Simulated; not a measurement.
# BiB (model cell, started as layered BN type): following an unstable mode

Which phase does BiB (model cell, started as layered BN type) fall into along its unstable mode, and how much energy does it gain?

Calculated with an electronic-structure code; DFT LDA, scalar-relativistic, plane waves, PAW.

The structure was built from a prototype and need not be the compound's stable phase.

## 1. Set-up

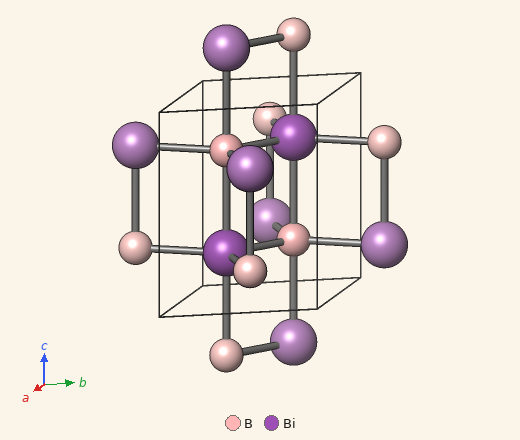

The starting structure, seen slightly off an axis (boron pink, bismuth purple). Some periodic images of atoms are drawn too.

## 2. The dispersion

The cell comes from relaxations at this level that are not shown. Stability and thermal properties need the whole zone. Linear response on a 3×3×2 q mesh gives force constants as far as a supercell of that size would.

Input file input.yaml:

```yaml
crystal:
  lattice:
    - [4.1624801381, -2.9003e-06, 0.0]
    - [-2.0812375574, 3.6048149925, 0.0]
    - [0.0, 0.0, 5.3326373303]
  atoms:
    - { symbol: B, position: [0.3333333333, 0.6666666667, 0.25] }
    - { symbol: B, position: [0.6666666667, 0.3333333333, 0.75] }
    - { symbol: Bi, position: [0.6666666667, 0.3333333333, 0.25] }
    - { symbol: Bi, position: [0.3333333333, 0.6666666667, 0.75] }
kpoints:
  mp_grid: { grid: [12, 12, 8] }
hamiltonian:
  xc: lda
scf:
  occupations: { method: methfessel_paxton, width: 0.2 }
output:
  eigenvalues: true
phonons:
  method: dfpt
  qmesh: [3, 3, 2]
  temperatures: { t_max: 1000, t_step: 50 }
  qpath:
    path:
      - [[0.0, 0.0, 0.0], [0.5, 0.0, 0.0], [0.33333333, 0.33333333, 0.0], [0.0, 0.0, 0.0], [0.0, 0.0, 0.5], [0.5, 0.0, 0.5], [0.33333333, 0.33333333, 0.5], [0.0, 0.0, 0.5]]
      - [[0.5, 0.0, 0.5], [0.5, 0.0, 0.0]]
      - [[0.33333333, 0.33333333, 0.5], [0.33333333, 0.33333333, 0.0]]
    npoints: 10
```

Run with:

```sh
$ dft run input.yaml --threads 4 --pin off --max-ram 7168MiB --backend cpu --events-out ev --progress --plain --runs-dir out
```

Numbers of over 12 decimals in the logs are rounded to 6 here.

Output:

```text
Warning: phonons: the dynamical matrix that this run interpolates holds no multipole term above the dipole-dipole one, and a site of this crystal is no centre of inversion, so its interpolated transverse optical and acoustic branches and sound speeds can stay off near Gamma, and the density of states and the thermodynamics with them. What a run solves at a wave vector of phonons.qpoints, Gamma apart, where the deck admits one, is free of this, and under fd what a larger phonons.supercell samples
Engine: dft, x86_64-unknown-linux-gnu
Pseudopotentials: kind: paw
Pseudopotential: B, paw, valence charge 3, recommended cutoff 420 eV (normal), B.paw
Pseudopotential: Bi, paw, valence charge 15, recommended cutoff 420 eV (normal), Bi.paw
Functional definition: SPW92
  exchange = slater_x
  correlation = pw_c
Crystal: 4 atoms, lattice volume = 80.016 Å³
Basis set: ecut = 420 eV, 1559 PW (Γ), exchange–correlation on 60×60×72 points (8 copies of the dense FFT grid, shifted against one another)
Bands: 22, of which v1, the nominal top of the filled ones, is band 18 counted from 1 (17 counted from 0)
Symmetry: 24 space group operations
k-points: 95 of 1152
Non-local potential: B, projectors of the file, l = 0: 2, l = 1: 2, l = 2: 1
Non-local potential: Bi, projectors of the file, l = 0: 2, l = 1: 2, l = 2: 2, l = 3: 2
PAW form: soft (Blöchl's): semilocal exchange-correlation on the pseudo side does not see the compensation charge
PAW frozen core: B, regenerated for the run's functional, and the local potential with it (the file was generated under x = pbe(κ = 0.804, μ = 0.219515), c = pbe(β = 0.066725))
PAW frozen core: Bi, regenerated for the run's functional, and the local potential with it (the file was generated under x = pbe(κ = 0.804, μ = 0.219515), c = pbe(β = 0.066725))
PAW one-centre angular grid: B, 110 points (default); XC on 64 Gauss nodes
PAW one-centre angular grid: Bi, 590 points (default); XC on 64 Gauss nodes
Initial density: superposition of atomic densities (neutral atoms: chi_scale 0, normalization atom), corrected by the library's trained network
Initial wavefunctions: pseudopotential atomic-orbital guess
Functional: x = slater, c = lda
SCF iter   1: F=—  HF=-24466.469335 eV  |F-HF|=—  |Δ(HF+E_count)|=         —  Δρ=7.19e-3  dr2=5.85e-2  ethr=1.77e-3  ⟨swp⟩=5.1  Hψ=9639  notcnv=0
preconditioner: auto → LDOS  [metal: Δε(μ)=0.031 eV  Ē_g=17.772 eV  σ=0.200 eV  W_gap=0.13  n_scr=22 (ndim 8)  ℏωp=24.9 eV  f_vac=0.018  D(μ)=1.63/eV (n_scr^D=8)  β→1.0]
SCF iter   2: F=—  HF=-24466.452126 eV  |F-HF|=—  |Δ(HF+E_count)|=   1.72e-2  S|Δr|=    0.00e0  Δρ=1.45e-3  dr2=8.36e-4  ethr=1.62e-4  ⟨swp⟩=2.1  Hψ=3245  notcnv=0
SCF iter   3: F=—  HF=-24466.452113 eV  |F-HF|=—  |Δ(HF+E_count)|=   1.33e-5  S|Δr|=    0.00e0  Δρ=5.11e-4  dr2=1.60e-4  ethr=2.32e-6  ⟨swp⟩=2.0  Hψ=3799  notcnv=0
SCF iter   4: F=—  HF=-24466.452034 eV  |F-HF|=—  |Δ(HF+E_count)|=   7.91e-5  S|Δr|=    0.00e0  Δρ=1.14e-4  dr2=1.17e-5  ethr=4.44e-7  ⟨swp⟩=2.1  Hψ=3532  notcnv=0
SCF iter   5: F=—  HF=-24466.452012 eV  |F-HF|=—  |Δ(HF+E_count)|=   2.14e-5  S|Δr|=    0.00e0  Δρ=2.75e-5  dr2=6.62e-7  ethr=3.25e-8  ⟨swp⟩=2.0  Hψ=2648  notcnv=0
SCF iter   6: F=—  HF=-24466.452025 eV  |F-HF|=—  |Δ(HF+E_count)|=   1.27e-5  S|Δr|=    0.00e0  Δρ=2.94e-6  dr2=6.57e-9  ethr=1.84e-9  ⟨swp⟩=2.0  Hψ=2858  notcnv=0
SCF iter   7: F=—  HF=-24466.452025 eV  |F-HF|=—  |Δ(HF+E_count)|=  4.37e-11  S|Δr|=    0.00e0  Δρ=3.63e-7  dr2=8.72e-11  ethr=1.82e-11  ⟨swp⟩=2.1  Hψ=3846  notcnv=0
SCF iter   8: F=-24466.452025 eV  HF=-24466.452025 eV  |F-HF|=3.64e-12  |Δ(HF+E_count)|=  1.75e-10  S|Δr|=    0.00e0  Δρ=6.82e-8  dr2=2.27e-12  ethr=1.00e-12  ⟨swp⟩=6.6  Hψ=11415  notcnv=0
SCF 1 converged in 8 iterations: F = -24466.452025 eV  dr2 = 2.27e-12
  greatest PAW one-centre occupation: 0.988 electrons in one spin orbital (limit 2), on the Bi atom at site 3 (counted from 0), in its partial waves of l = 2
Initial density: read from a saved state, or passed on in memory by an earlier SCF of this step, an earlier step, the calling program or the single point that the run made first
iter 1 solved again at ethr=4.02e-8 eV; its pass at ethr=3.10e-3 eV (dr2=1.45e-5 eV) is discarded
SCF iter   1: F=—  HF=-24466.452029 eV  |F-HF|=—  |Δ(HF+E_count)|=         —  Δρ=5.85e-7  dr2=2.46e-10  ethr=4.02e-8  ⟨swp⟩=3.6  Hψ=16478  notcnv=0
eigensolver tolerance schedule: the retry pair's looser diagonalisation over-reported the residual by 58788.52 of it (diagonalisation noise at 3.21 of the residual, at the tolerance the schedule requests for it); recorded, not acted on — ethr = c·dr2/N_el stays at c = 1.0e-1
preconditioner: auto → LDOS  [metal: Δε(μ)=0.015 eV  Ē_g=17.724 eV  σ=0.200 eV  W_gap=0.06  n_scr=22 (ndim 8)  ℏωp=24.9 eV  f_vac=0.012  D(μ)=1.64/eV (n_scr^D=8)  β→1.0]
SCF iter   2: F=—  HF=-24466.452025 eV  |F-HF|=—  |Δ(HF+E_count)|=   3.56e-6  S|Δr|=    0.00e0  Δρ=8.04e-7  dr2=3.77e-10  ethr=1.00e-12  ⟨swp⟩=4.1  Hψ=6715  notcnv=0
SCF iter   3: F=—  HF=-24466.452025 eV  |F-HF|=—  |Δ(HF+E_count)|=  1.42e-10  S|Δr|=    0.00e0  Δρ=3.27e-7  dr2=8.42e-11  ethr=1.00e-12  ⟨swp⟩=2.9  Hψ=4460  notcnv=0
SCF iter   4: F=—  HF=-24466.452025 eV  |F-HF|=—  |Δ(HF+E_count)|=  1.82e-11  S|Δr|=    0.00e0  Δρ=2.45e-7  dr2=4.23e-11  ethr=1.00e-12  ⟨swp⟩=1.0  Hψ=2090  notcnv=0
SCF iter   5: F=-24466.452025 eV  HF=-24466.452025 eV  |F-HF|=3.64e-12  |Δ(HF+E_count)|=  7.28e-12  S|Δr|=    0.00e0  Δρ=1.06e-7  dr2=8.26e-12  ethr=1.00e-12  ⟨swp⟩=2.0  Hψ=4937  notcnv=0
SCF 2 converged in 5 iterations: F = -24466.452025 eV  dr2 = 8.26e-12
phonons: the bands overlap, so this run is a metal and interpolates without the dipole-dipole term. If the crystal is really an insulator or semiconductor, its LO-TO splitting is missing
NSCF: frozen V_eff on 95 k-points
NSCF: frozen V_eff on 370 k-points
DFPT response loops at q = (0, 0, 0) (fractional): preconditioner auto → Kerker (q_TF=auto, 2.388 Å⁻¹) (partly filled bands, converged f_vac=0.012); β = 1.00, the filter's whole step (`scf.mixing.beta` (0.50) is not read by the response loops under this deck's `scf.mixing.preconditioner`; to damp them name `kerker` or `kerker_dos`, under which they read `scf.mixing.beta`, and type it under 1.00, their step now; both keys bind the ground state too); Broyden in place of MSR1
NSCF: frozen V_eff on 740 k-points
DFPT response loops at q = (0, 0, -0.5) (fractional): mixed as the last ones told, above
NSCF: frozen V_eff on 1440 k-points
DFPT response loops at q = (0, 0.333333, 0) (fractional): mixed as the last ones told, above
NSCF: frozen V_eff on 1440 k-points
DFPT response loops at q = (0, 0.333333, -0.5) (fractional): mixed as the last ones told, above
NSCF: frozen V_eff on 1440 k-points
DFPT response loops at q = (0.333333, 0.333333, 0) (fractional): mixed as the last ones told, above
NSCF: frozen V_eff on 1440 k-points
DFPT response loops at q = (0.333333, 0.333333, -0.5) (fractional): mixed as the last ones told, above
SCF converged after 8 iterations
Stability not checked: this state was not tested for a lower state beside it, because cold or Methfessel-Paxton smearing, or corrected tetrahedra, fill the levels in a way that the test cannot read (fill_not_monotonic; see scf.lower_state_search)
Free energy (F): -24466.452025 eV
Harris-Foulkes:  -24466.452025 eV  (|F-HF|=3.64e-12)
Internal energy: -24466.453569 eV  (E = F + TS)
E sigma→0 (E₀):  -24466.452411 eV
Entropy (-TS):   0.001544 eV (0.386 meV/atom)
Fermi energy:    10.358807 eV
--- Per-component energies (eV) ---
  E_band       = -170.839781
  E_kinetic    = 695.927446
  E_local      = -3072.875004  (includes V_loc(G=0)·N_el)
  E_nonlocal   = 1156.144142
  E_hartree    = 999.228639
  E_xc         = -361.443068
  E_vxc        = -361.145241  (∫ρ·V_xc dr)
  E_paw        = -20853.168483  (= ΣΔE_a)
  E_vpaw       = -587.347325  (= ΣTr[D̂ρ^β])
  E_aug_tail   = -0.001070  (compensation charges beyond the density's cutoff)
  E_ewald      = -3030.348070
  E_core_change = 0.081899  (= ΣΔE_core)
  E_smearing   = 0.001544  (= −TS)
  E_closure    = 0.000000  (closes the sum)
  Σ components = -24466.452025   (vs F -24466.452025, Δ=0.00e0)
--- Band table (eV; the first three rows and the last of 95) ---
  k-point 0: bands = [... 14 lower, 7.7741, 7.7741, 10.3778, 10.3778, 10.8010, 11.1391, 12.4827, 12.4827]
  k-point 1: bands = [... 14 lower, 7.8502, 7.8502, 9.9679, 10.2444, 10.2444, 12.0360, 12.5391, 12.5391]
  k-point 2: bands = [... 14 lower, 8.0733, 8.0733, 9.1053, 9.8840, 9.8840, 12.6723, 12.7266, 12.7266]
  k-point 94: bands = [... 14 lower, 5.8673, 5.8673, 11.4893, 11.4893, 12.5282, 12.5282, 13.8387, 13.8387]
--- Phonons (Γ-DFPT): 4 representative perturbations + reference (Σ response iterations 12) ---
  ASR residual: 5.069e-5 → 0.000e0 eV/Å²; symmetrization residual: 4.050e-6 eV/Å²
  ASR residual per site (eV/Å²): 7.87e-6 7.87e-6 5.07e-5 5.07e-5
  Γ frequencies (cm⁻¹): -135.13 -90.36 0.00 0.00 0.00 76.02 76.02 144.45 459.60 459.60 475.55 475.55
--- Phonons (arbitrary-q DFPT): 6 irreducible q on the 3×3×2 mesh ---
  q = [0.0000, 0.0000, 0.0000] (star 1, of the zone-centre solve; hermiticity 8.71e-7, symmetrization 3.02e-8): -135.13 -90.36 -0.00 0.00 0.00 76.02 76.02 144.45 459.60 459.60 475.55 475.55
  q = [0.0000, 0.0000, -0.5000] (star 1, 4 solved perturbations in 930 linear systems a pass and spin channel, the states on 370 of 1152 k-point pairs; hermiticity 7.81e-7, symmetrization 7.81e-8): 50.02 50.02 50.02 50.02 69.82 69.82 278.31 278.31 466.70 466.70 466.70 466.70
  q = [0.0000, 0.3333, 0.0000] (star 6, 6 solved perturbations in 3660 linear systems a pass and spin channel, the states on 720 of 1152 k-point pairs; hermiticity 9.13e-7, symmetrization 5.75e-8): -112.24 -63.42 29.11 74.85 85.08 86.41 102.52 143.34 409.08 415.22 448.68 449.25
  q = [0.0000, 0.3333, -0.5000] (star 6, 6 solved perturbations in 3660 linear systems a pass and spin channel, the states on 720 of 1152 k-point pairs; hermiticity 6.92e-7, symmetrization 4.09e-7): 46.29 46.29 63.21 63.21 104.22 104.22 213.24 213.24 429.82 429.82 439.87 439.87
  q = [0.3333, 0.3333, 0.0000] (star 2, 4 solved perturbations in 1750 linear systems a pass and spin channel, the states on 720 of 1152 k-point pairs; hermiticity 1.03e-6, symmetrization 5.12e-8): -114.68 -114.68 60.40 96.50 96.50 106.22 113.04 113.04 382.26 382.26 415.60 442.84
  q = [0.3333, 0.3333, -0.5000] (star 2, 4 solved perturbations in 1750 linear systems a pass and spin channel, the states on 720 of 1152 k-point pairs; hermiticity 3.75e-7, symmetrization 3.79e-8): 34.51 34.51 89.56 89.56 109.62 109.62 167.46 167.46 405.58 405.58 440.51 440.51
  sum rule: each row above includes the acoustic sum rule's correction from the zone centre's row sums; it moved no ω² by more than (0.44 cm⁻¹)²
  mesh force constants: q→R imaginary residual 1.30e-16; ASR residual 5.069e-5 → 0.000e0 eV/Å²; symmetrization residual 7.105e-15 eV/Å²
  interpolated dispersion: 93 rows × 12 modes
  density of states and harmonic sums: on the 18×18×12 q-mesh, interpolated from the force constants of a 3×3×2 supercell (no non-analytic term)
  largest difference from the sums on the solved wave vectors: F 4.73e-2 eV, S 5.88e-5 and C_V 1.31e-5 eV/K
  zero-point energy: 0.149044 eV/cell   skipped modes (ω ≤ 0): 266, of them read as no rigid motion or as one in doubt: 263 (1.031e0 modes/cell left out, lowest -135.13 cm⁻¹)   left out of the sums: 8.60e-2 of the cell's modes: C_V's classical limit lies that fraction below 3 k_B per atom; for a crystal, a wire or a layer, F and S can be off by more, and a phonons.interpolated_qmesh denser along its periods is the remedy for the sampling
```

It took 4.7 min on 4 threads of Intel Xeon 6975P-C (Granite Rapids), shared host; peak memory 3.6 GiB.

This step gave:

* volume per atom: 20.00 Å³
* gap on the k-mesh: 0 eV
* sum-rule residual before enforcement: 5.07e-5 eV/Å²
* lowest frequency on the path: -135.1 cm⁻¹
* point group: 6/mmm
* highest frequency on the path or at a solved wavevector: 475.6 cm⁻¹
* highest optical mode at the zone centre (no LO-TO term): 475.6 cm⁻¹
* lowest optical zone-centre mode: -135.1 cm⁻¹
* lowest mode on the q mesh (acoustic modes at Γ apart): -135.1 cm⁻¹

Frequencies (cm⁻¹) solved at each irreducible wavevector; negative means imaginary. Frequencies by wavevector, by row:

```
q in reciprocal lattice units  star  mode 1  mode 2  mode 3  mode 4  mode 10  mode 11  mode 12
                        0 0 0     1  -135.1   -90.4       0       0    459.6    475.6    475.6
                     0 0 -0.5     1      50      50      50      50    466.7    466.7    466.7
                   0 0.3333 0     6  -112.2   -63.4    29.1    74.8    415.2    448.7    449.2
                0 0.3333 -0.5     6    46.3    46.3    63.2    63.2    429.8    439.9    439.9
              0.3333 0.3333 0     2  -114.7  -114.7    60.4    96.5    382.3    415.6    442.8
           0.3333 0.3333 -0.5     2    34.5    34.5    89.6    89.6    405.6    440.5    440.5
```

Interpolated from a 3×3×2 q mesh. The phonon branches at the labelled points (cm⁻¹):

```
    point  branch 1  branch 2  branch 3  branch 4  branch 9  branch 10  branch 11  branch 12
        Γ      -135       -90         0         0       460        460        476        476
        M      -100       -86        20        82       392        404        434        434
        K      -115      -115        60        96       382        382        416        443
        Γ      -135       -90         0         0       460        460        476        476
        A        50        50        50        50       467        467        467        467
        L        44        44        62        62       419        419        431        431
        H        34        34        90        90       406        406        440        440
        A        50        50        50        50       467        467        467        467
jump to L        44        44        62        62       419        419        431        431
        M      -100       -86        20        82       392        404        434        434
jump to H        34        34        90        90       406        406        440        440
        K      -115      -115        60        96       382        382        416        443
```

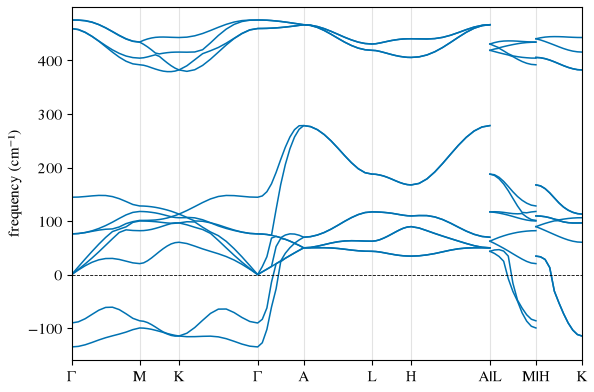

Phonon branches along the path.

Symmetry leaves 6 wavevectors to solve. The lowest mode among them, the acoustic zeros apart, lies at Γ and is imaginary, 135.1i cm⁻¹, so the energy falls along it.

## 3. The mode frozen in, largest atomic shift 0 Å

The mode followed lies at Γ with frequency 135.1i cm⁻¹, the softest among the wavevectors solved. At small amplitude the distorted cell has space group no. 186 by a symmetry search on the positions. The undistorted cell that holds it gives the zero of energy on the same k mesh.

input.yaml, the sections that differ from step 2:

```yaml
output:
  forces: true
  stress: true
  eigenvalues: true
# crystal, kpoints, hamiltonian, scf: as in step 2
# phonons: removed
```

Output:

```text
[...]
Crystal: 4 atoms, lattice volume = 80.016 Å³
Basis set: ecut = 420 eV, 1559 PW (Γ)
Bands: 22, of which v1, the nominal top of the filled ones, is band 18 counted from 1 (17 counted from 0)
Symmetry: 24 space group operations
[...]
k-points: 95 of 1152
[...]
--- Band table (eV; the first three rows and the last of 95) ---
  k-point 0: bands = [... 14 lower, 7.7742, 7.7742, 10.3778, 10.3778, 10.8011, 11.1391, 12.4827, 12.4827]
  k-point 1: bands = [... 14 lower, 7.8502, 7.8502, 9.9679, 10.2445, 10.2445, 12.0361, 12.5391, 12.5391]
  k-point 2: bands = [... 14 lower, 8.0733, 8.0733, 9.1053, 9.8840, 9.8840, 12.6724, 12.7266, 12.7266]
  k-point 94: bands = [... 14 lower, 5.8673, 5.8673, 11.4893, 11.4893, 12.5282, 12.5282, 13.8388, 13.8388]
[key lines of the parts left out:]
SCF converged after 6 iterations
Free energy (F): -24466.452024 eV
Fermi energy:    10.358835 eV
P = ⅓ Tr σ = -0.0044 GPa (-0.044 kbar)
```

Elapsed: 1.1 s, on 4 threads; peak memory 0.61 GiB; 3.8 s of CPU time.

This step gave:

```yaml
pressure: -0.004438 GPa
energy_from_the_undistorted_cell: 0 meV/atom
```

The run ends at a pressure of 0.00 GPa.

## 4. The mode frozen in, largest atomic shift 0.22 Å

The atoms are moved along the unstable eigenvector, the largest shift by 0.22 Å, with the cell fixed.

input.yaml, the sections that differ from step 3:

```yaml
crystal:
  lattice:
    - [4.1624801381, -2.9003e-06, 0.0]
    - [-2.0812375574, 3.6048149925, 0.0]
    - [0.0, 0.0, 5.3326373303]
  atoms:
    - { symbol: B, position: [0.3333333333, 0.6666666667, 0.2087446161] }
    - { symbol: B, position: [0.6666666667, 0.3333333333, 0.7087446161] }
    - { symbol: Bi, position: [0.6666666667, 0.3333333333, 0.2521340312] }
    - { symbol: Bi, position: [0.3333333333, 0.6666666667, 0.7521340312] }
# kpoints, hamiltonian, scf, output: as in step 3
```

Output:

```text
[...]
Crystal: 4 atoms, lattice volume = 80.016 Å³
Basis set: ecut = 420 eV, 1559 PW (Γ)
Bands: 22, of which v1, the nominal top of the filled ones, is band 18 counted from 1 (17 counted from 0)
Symmetry: 12 space group operations
[...]
k-points: 95 of 1152 (time reversal used)
[...]
--- Band table (eV; the first three rows and the last of 95) ---
  k-point 0: bands = [... 14 lower, 7.7647, 7.7647, 10.4791, 10.4791, 10.6585, 11.1607, 12.4013, 12.4013]
  k-point 1: bands = [... 14 lower, 7.8418, 7.8418, 9.8918, 10.3302, 10.3302, 11.9640, 12.4733, 12.4733]
  k-point 2: bands = [... 14 lower, 8.0684, 8.0684, 9.0182, 9.9393, 9.9393, 12.5597, 12.6911, 12.6911]
  k-point 94: bands = [... 14 lower, 5.9000, 5.9000, 10.8755, 10.8755, 13.3359, 13.3359, 13.7249, 13.7249]
[key lines of the parts left out:]
SCF converged after 6 iterations
Free energy (F): -24466.482011 eV
Fermi energy:    10.275449 eV
P = ⅓ Tr σ = 0.5589 GPa (5.589 kbar)
```

The job ended after 1.7 s (4 threads; peak memory 0.59 GiB).

Numbers from this step:

```yaml
pressure: 0.5589 GPa
energy_from_the_undistorted_cell: -7.617 meV/atom
```

The energy, extrapolated to zero smearing, is -7.62 meV/atom against the undistorted cell.

The run ends at a pressure of 0.56 GPa, with forces up to 0.044 eV/Å.

## 5. Energy along the mode, all amplitudes (two of the runs are shown above)

An imaginary frequency means negative curvature, so the energy should fall and then rise again as anharmonic terms take over.

Numbers from this step:

```yaml
depth_at_the_lowest_point_sampled: 7.617 meV/atom
largest_atomic_shift_at_that_point: 0.22 Å
```

The energy from the parent by largest atomic shift:

```
largest atomic shift (Å)  energy from the parent (meV/atom)
                   0.000                                  0
                   0.040                              -0.29
                   0.080                              -1.19
                   0.140                              -4.00
                   0.220                              -7.62
                   0.320                              -4.91
                   0.450                               28.7
```

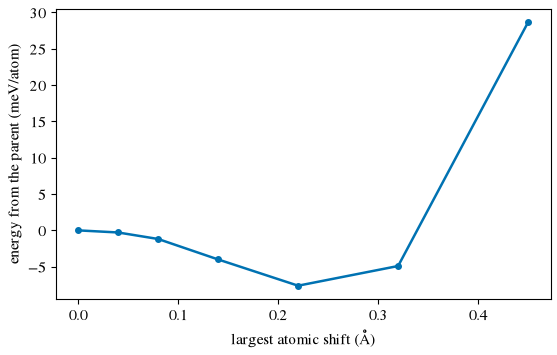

Energy from the parent, plotted against largest atomic shift.

Displacement at unit largest shift by atom:

```
atom  x (Å)  y (Å)  z (Å)  size
  B1   0.00   0.00  -1.00  1.00
  B2   0.00   0.00  -1.00  1.00
 Bi3   0.00   0.00   0.05  0.05
 Bi4   0.00   0.00   0.05  0.05
```

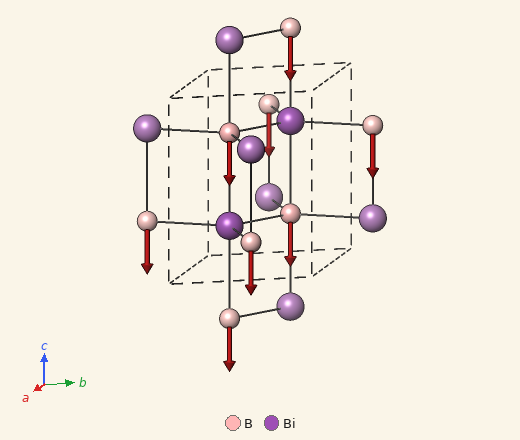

Displacement at unit largest shift as arrows, the longest 1 Å. Some periodic images of atoms are drawn too.

The lowest of the steps tried is at 0.22 Å, 7.62 meV/atom below the parent; the bottom of the well need not coincide with a step.

(Part 1 of 2 ends here.)

[Logs are printed without paths, hosts, clocks, repeated set-up lines and the standing remarks that a program may print on its own settings, such as how far it seeks lower states.]

[Hosts, paths, dates, database ids (printed as entryN), source tags and the programs' standing remarks are cut or masked in the printed files.]
